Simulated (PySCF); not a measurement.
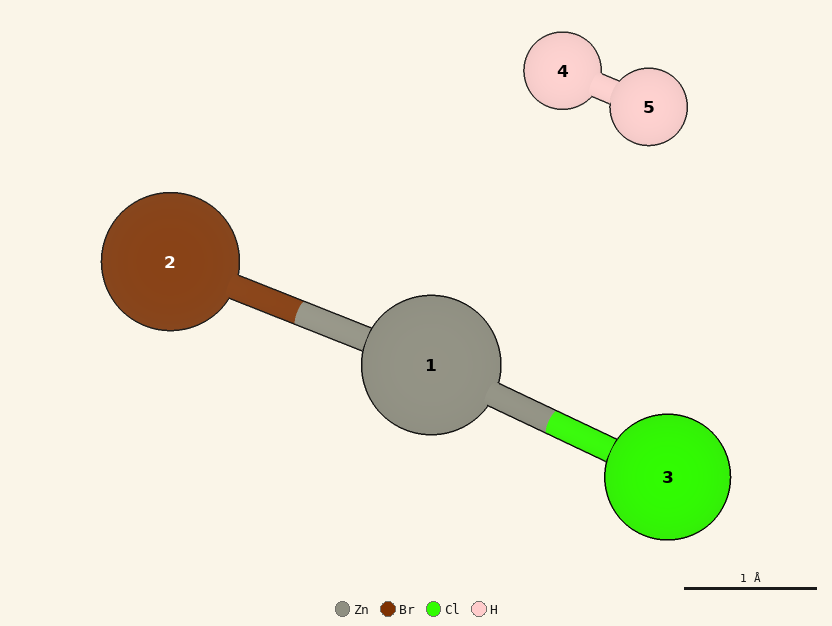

The atoms are numbered. The computed structure is the end point of a PBE0-D4/def2-TZVP optimisation. No frequency run is at hand to confirm it as a minimum.

Which atoms are bonded, and how long are the bonds?

```json
{"bond": "Zn1–Br2", "length (Å)": "2.226"}
{"bond": "Zn1–Cl3", "length (Å)": "2.092"}
{"bond": "H4–H5", "length (Å)": "0.750"}
```

The PBE0-D4/def2-TZVP run behind this (5 atoms in its input) took 3 min on 4 threads of Arm Neoverse V1. The host was shared with other jobs, which can slow a run.
